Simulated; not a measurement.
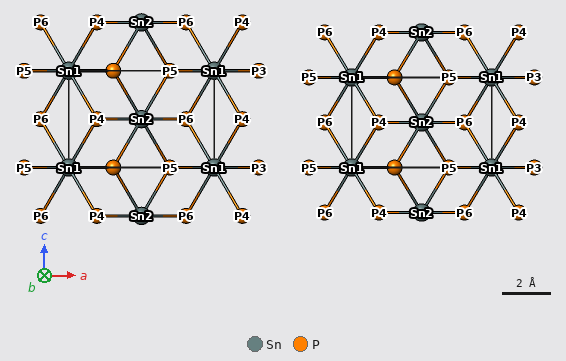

Two geometries of a crystal of SnP2 (built on the rutile_136 type) (coarse preliminary run), drawn at one scale. One is the start of a relaxation, the other its converged end. Style: ball-and-stick. Shown: the cell of the calculation, along the b axis.

Method: DFT r2SCAN, scalar-relativistic, plane waves, PAW. Set-up: plane-wave cutoff 500 eV; k-point mesh 4 × 4 × 4; occupations gaussian; smearing width 0.1 eV; no spin polarisation; cell and atoms relaxed; force threshold 0.04 eV/Å; at most 70 steps.

Which geometry has the lower energy?

The left one is the relaxed one. Case: rutile type (P4_2/mnm, No. 136). The atoms keep their places relative to the cell (all moves are under 0.005 Å). The volume changes by +16.2 %, with a = b 5.835 → 6.070 Å (+4.0 %), c 3.758 → 4.037 Å (+7.4 %). Among the contacts that change: Sn1–P4 2.469 → 2.614 Å, Sn1–P3 2.525 → 2.630 Å. The space group stays P4_2/mnm (No. 136). The energy falls by 134 meV per atom in 3 accepted moves (5 points after the start). Largest force component: 0.39 eV/Å at the start, 0.003 eV/Å at the end. Pressure: 13.98 GPa at the start and −0.11 GPa at the end. The line search rejected the trial step at point 3 of the run. The SCF was repeated once at an unchanged geometry on a basis and grid sized afresh for the cell, which shifted the energy by 0.4 meV per atom at most.

Limits of the set-up: the k-point mesh is coarse for a cell with partly filled bands.

The r2SCAN cell relaxation behind this (6 atoms in its input) took 42 s of wall time on one thread of Intel Xeon 6975P-C (Granite Rapids), with a peak memory of 0.73 GiB. The command was `dft run input.yaml --threads 1 --pin off --max-ram 2560MiB --backend cpu --events-out ev --progress --plain --runs-dir out`. The host was shared, and the program was a development build.
